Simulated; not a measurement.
## Run report: Pb, geometry relaxation

System: Pb (1 atom in the cell).
Method: DFT, LDA, PAW with the program's default frozen-core files, scalar-relativistic, no spin polarisation.

The structure was built on a prototype by a generator; it need not be a known phase. It belongs to a series of runs on one base structure; here: bcc relaxed, PAW files. Figures and captions count atoms from 1; the log counts them from 0 in places.

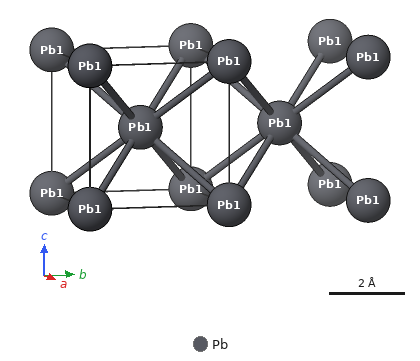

*The starting structure (ball-and-stick view of the cell 2 times as large as that of the calculation, set on its symmetry axes, repeated 1 × 2 × 1, seen slightly off an axis; atoms are numbered from 1 in the order of the input).*

Input file:
```yaml
crystal:
  lattice:
    - [-1.9346816463, 1.9346816463, 1.9346816463]
    - [1.9346816463, -1.9346816463, 1.9346816463]
    - [1.9346816463, 1.9346816463, -1.9346816463]
  atoms:
    - { symbol: Pb, position: [0.0, 0.0, 0.0] }
kpoints:
  mp_grid: { grid: [15, 15, 15] }
scf:
  occupations: { method: fermi_dirac, width: 0.05 }
hamiltonian:
  xc: lda
  pseudopotentials: { kind: paw }
output:
  forces: true
  stress: true
relax:
  f_tol: 0.005
  max_steps: 40
  cell: {}
```

Machine: 1 thread of Arm Neoverse V1, 24 GiB of memory available, shared host.

Run as:
```bash
dft run input.yaml --threads 1 --pin off --max-ram 3072MiB --backend cpu --events-out ev --progress --plain --runs-dir out
```

What the program printed:
```
Engine: dft, aarch64-unknown-linux-gnu
Pseudopotentials: kind: paw
Pseudopotential: Pb, paw, valence charge 14, recommended cutoff 420 eV (normal), Pb.paw
Functional definition: SPW92
  exchange = slater_x
  correlation = pw_c
Crystal: 1 atoms, lattice volume = 28.966 Å³
Basis set: ecut = 420 eV, 555 PW (Γ)
Bands: 11, of which v1, the nominal top of the filled ones, is band 7 counted from 1 (6 counted from 0)
Symmetry: 48 space group operations
Space group: Im-3m (ITA 229), of the structure as read, at distance tolerance 3.1e-5 Å
k-points: 120 of 3375
Non-local potential: Pb, projectors of the file, l = 0: 2, l = 1: 2, l = 2: 2, l = 3: 2
PAW form: soft (Blöchl's): semilocal exchange-correlation on the pseudo side does not see the compensation charge
PAW frozen core: Pb, regenerated for the run's functional, and the local potential with it (the file was generated under x = pbe(κ = 0.804, μ = 0.2195149727645171), c = pbe(β = 0.06672455060314922))
PAW one-centre angular grid: Pb, 590 points (default); XC on 64 Gauss nodes
Initial density: superposition of atomic densities (neutral atoms: chi_scale 0, normalization atom), corrected by the library's trained network
Initial wavefunctions: pseudopotential atomic-orbital guess
Functional: x = slater, c = lda
SCF iter   1: F=—  HF=-11602.317437 eV  |F-HF|=—  |Δ(HF+E_count)|=         —  Δρ=4.92e-3  dr2=3.85e-3  ethr=1.77e-3  ⟨swp⟩=5.8  Hψ=8866  notcnv=0
preconditioner: auto → Kerker (q_TF=auto, 2.417 Å⁻¹)  [metal: Δε(μ)=0.030 eV  Ē_g=20.233 eV  σ=0.050 eV  W_gap=0.15  n_scr=12 (ndim 8)  ℏωp=25.8 eV  f_vac=0.000  D(μ)=0.67/eV (n_scr^D=0)]
SCF iter   2: F=—  HF=-11602.316081 eV  |F-HF|=—  |Δ(HF+E_count)|=   1.36e-3  Δρ=2.72e-3  dr2=1.21e-3  ethr=2.75e-5  ⟨swp⟩=1.4  Hψ=2353  notcnv=0  defer=4
SCF iter   3: F=—  HF=-11602.315692 eV  |F-HF|=—  |Δ(HF+E_count)|=   3.89e-4  Δρ=4.73e-4  dr2=5.97e-5  ethr=8.65e-6  ⟨swp⟩=2.0  Hψ=2017  notcnv=0  defer=6
SCF iter   4: F=—  HF=-11602.315672 eV  |F-HF|=—  |Δ(HF+E_count)|=   1.98e-5  Δρ=1.34e-4  dr2=3.80e-6  ethr=4.26e-7  ⟨swp⟩=2.0  Hψ=2108  notcnv=0  defer=6
SCF iter   5: F=—  HF=-11602.315672 eV  |F-HF|=—  |Δ(HF+E_count)|=   5.51e-7  Δρ=3.72e-5  dr2=5.42e-7  ethr=2.71e-8  ⟨swp⟩=2.1  Hψ=1979  notcnv=0  defer=6
SCF iter   6: F=-11602.315672 eV  HF=-11602.315672 eV  |F-HF|=7.73e-8  |Δ(HF+E_count)|=   5.56e-8  Δρ=1.46e-5  dr2=8.12e-8  ethr=7.14e-10  ⟨swp⟩=4.2  Hψ=3956  notcnv=0
SCF 1 converged in 6 iterations: F = -11602.315672 eV  dr2 = 8.12e-8
  greatest PAW one-centre occupation: 0.979 electrons in one spin orbital (limit 2), on the Pb atom at site 0 (counted from 0), in its partial waves of l = 2
relax step   1: F+E_penalty+E_count = -11602.31567157 eV  Δ(F+E_penalty+E_count) = +0.000e0 eV  max|allowed force component| = 0.000e0 eV/Å  Δτ_max = 0.0000 Å  P = -0.001 GPa  Ω = 28.966 Å³  (6 SCF iters, dr2 threshold 1.00e-7 eV, accepted)
Initial density: handed on by an earlier stage of this run
Initial wavefunctions: pseudopotential atomic-orbital guess (no wavefunctions were taken with the density)
iter 1 solved again at ethr=2.10e-7 eV; its pass at ethr=3.10e-3 eV (dr2=2.94e-5 eV) is discarded
SCF iter   1: F=—  HF=-11602.315671 eV  |F-HF|=—  |Δ(HF+E_count)|=         —  Δρ=1.46e-5  dr2=8.10e-8  ethr=2.10e-7  ⟨swp⟩=3.6  Hψ=12993  notcnv=0
preconditioner: auto → Kerker (q_TF=auto, 2.417 Å⁻¹)  [metal: Δε(μ)=0.025 eV  Ē_g=20.279 eV  σ=0.050 eV  W_gap=0.13  n_scr=12 (ndim 8)  ℏωp=25.8 eV  f_vac=0.000  D(μ)=0.68/eV (n_scr^D=0)]
SCF iter   2: F=—  HF=-11602.315672 eV  |F-HF|=—  |Δ(HF+E_count)|=   5.30e-7  Δρ=7.03e-6  dr2=2.25e-8  ethr=5.78e-10  ⟨swp⟩=2.4  Hψ=2177  notcnv=0
SCF iter   3: F=—  HF=-11602.315672 eV  |F-HF|=—  |Δ(HF+E_count)|=   7.16e-9  Δρ=2.74e-6  dr2=2.49e-9  ethr=1.61e-10  ⟨swp⟩=2.8  Hψ=2407  notcnv=0
SCF iter   4: F=—  HF=-11602.315672 eV  |F-HF|=—  |Δ(HF+E_count)|=  3.87e-10  Δρ=1.60e-7  dr2=7.79e-12  ethr=1.00e-12  ⟨swp⟩=4.8  Hψ=6456  notcnv=0
SCF iter   5: F=-11602.315672 eV  HF=-11602.315672 eV  |F-HF|=1.82e-12  |Δ(HF+E_count)|=  9.09e-12  Δρ=9.76e-8  dr2=1.57e-12  ethr=1.00e-12  ⟨swp⟩=5.1  Hψ=4755  notcnv=0
SCF 2 converged in 5 iterations: F = -11602.315672 eV  dr2 = 1.57e-12
relax step   2: F+E_penalty+E_count = -11602.31567160 eV  Δ(F+E_penalty+E_count) = -3.716e-8 eV  max|allowed force component| = 0.000e0 eV/Å  Δτ_max = 0.0000 Å  P = -0.001 GPa  Ω = 28.966 Å³  stress off target by 8.92e-4 GPa  SCF on the basis re-selected at this cell (its energy is not comparable with the rows above)  (5 SCF iters)
```

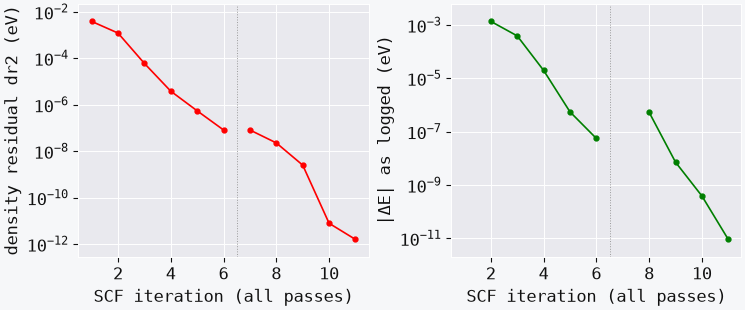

*Convergence of the self-consistent field: density residual dr2 and size of the energy change against the SCF iteration. The dotted lines part the SCF passes of the relaxation: geometry steps, rejected trials and re-solves on a re-selected basis.*

The passes take 6 and 5 iterations.

```
basis re-selected at this cell: Δ(F+E_penalty+E_count) = -3.716e-8 eV, ΔP = -0.000 GPa vs the last step (what re-selecting the basis moved, of the pressure what is left beyond the Pulay correction that the steps carried, after the strain that the cell walked since its last selection, with what the two solves' SCF thresholds leave and, on support functions, any second-order correction that the steps lacked; it is no measure of the basis error at this ecutwfc). This SCF's stress stands 8.92e-4 GPa from its target on what of the cell is left free (relax.cell.stress_tol is 5.00e-2 GPa) and its largest allowed force component is 0.00e0 eV/Å (relax.f_tol is 5.00e-3 eV/Å): within both
SCF converged after 5 iterations
Free energy (F): -11602.315672 eV
Harris-Foulkes:  -11602.315672 eV  (|F-HF|=1.82e-12)
Internal energy: -11602.310164 eV  (E = F + TS)
E sigma→0 (E₀):  -11602.312918 eV
Entropy (-TS):   -0.005508 eV (-5.508 meV/atom)
Fermi energy:    11.241750 eV
--- Per-component energies (eV) ---
  E_band       = -32.045356
  E_kinetic    = 290.388513
  E_local      = -988.446580  (includes V_loc(G=0)·N_el)
  E_nonlocal   = 353.666901
  E_hartree    = 391.652103
  E_xc         = -219.610524
  E_vxc        = -134.139606  (∫ρ·V_xc dr)
  E_paw        = -10102.646508  (= ΣΔE_a)
  E_vpaw       = -336.818794  (= ΣTr[D̂ρ^β])
  E_aug_tail   = 0.000046  (compensation charges beyond the density's cutoff)
  E_ewald      = -1327.236400
  E_core_change = -0.077714  (= ΣΔE_core)
  E_smearing   = -0.005508  (= −TS)
  E_closure    = -0.000000  (closes the sum)
  Σ components = -11602.315672   (vs F -11602.315672, Δ=0.00e0)
--- Forces (eV/Å), atoms counted from 1 ---
  atom   1  Pb    -0.00000000     0.00000000     0.00000000
  max |Σ_I F_I| component: 8.55e-31 eV/Å
--- Stress (GPa, compression-positive) ---
       -0.000892       0.000000       0.000000
       -0.000000      -0.000892       0.000000
        0.000000      -0.000000      -0.000892
  P = ⅓ Tr σ = -0.0009 GPa (-0.009 kbar)
--- Relaxed structure (1 steps of the walk, 1 accepted, 1 SCFs on fresh bases) ---
  F+E_penalty+E_count = -11602.31567160 eV   max|allowed force component| = 0.000e0 eV/Å   (the final SCF, on the basis selected at the relaxed cell)
  cell:  # Å, volume = 28.9660 Å³
    - [-1.9346816463, 1.9346816463, 1.9346816463]
    - [1.9346816463, -1.9346816463, 1.9346816463]
    - [1.9346816463, 1.9346816463, -1.9346816463]
  atoms:
    - { symbol: Pb, position: [0.0, 0.0, 0.0] }
```

Trajectory as extended XYZ (Å, eV, eV/Å), 2 frames, from step=1 to step=2:
```
1
Lattice="-1.9347 1.9347 1.9347 1.9347 -1.9347 1.9347 1.9347 1.9347 -1.9347" Properties=species:S:1:pos:R:3:forces:R:3 step=1 energy=-11602.31567 pressure_GPa=-0.00
Pb    0.0000    0.0000    0.0000    0.0000   0.0000   0.0000
1
Lattice="-1.9347 1.9347 1.9347 1.9347 -1.9347 1.9347 1.9347 1.9347 -1.9347" Properties=species:S:1:pos:R:3:forces:R:3 step=2 energy=-11602.31567 pressure_GPa=-0.00
Pb    0.0000    0.0000    0.0000    0.0000   0.0000   0.0000
```

Results in brief:

```json
{"quantity": "outcome", "value": "converged"}
{"quantity": "space group (tolerance 0.01 Å)", "value": "Im-3m (229)"}
{"quantity": "electrons treated", "value": "14"}
{"quantity": "free energy", "value": "−11602.3157 eV"}
{"quantity": "Fermi energy", "value": "11.242 eV"}
{"quantity": "pressure", "value": "0.00 GPa"}
{"quantity": "final volume", "value": "28.97 Å³"}
{"quantity": "largest force (length of the vector) at the end", "value": "under 0.001 eV/Å"}
{"quantity": "final cell", "value": "a = 3.351 Å, b = 3.351 Å, c = 3.351 Å, α = 109.47°, β = 109.47°, γ = 109.47°"}
{"quantity": "wall time", "value": "4.8 s"}
{"quantity": "peak memory", "value": "0.31 GiB"}
```

Remarks:

Spin–orbit coupling is left out, which matters for Pb.
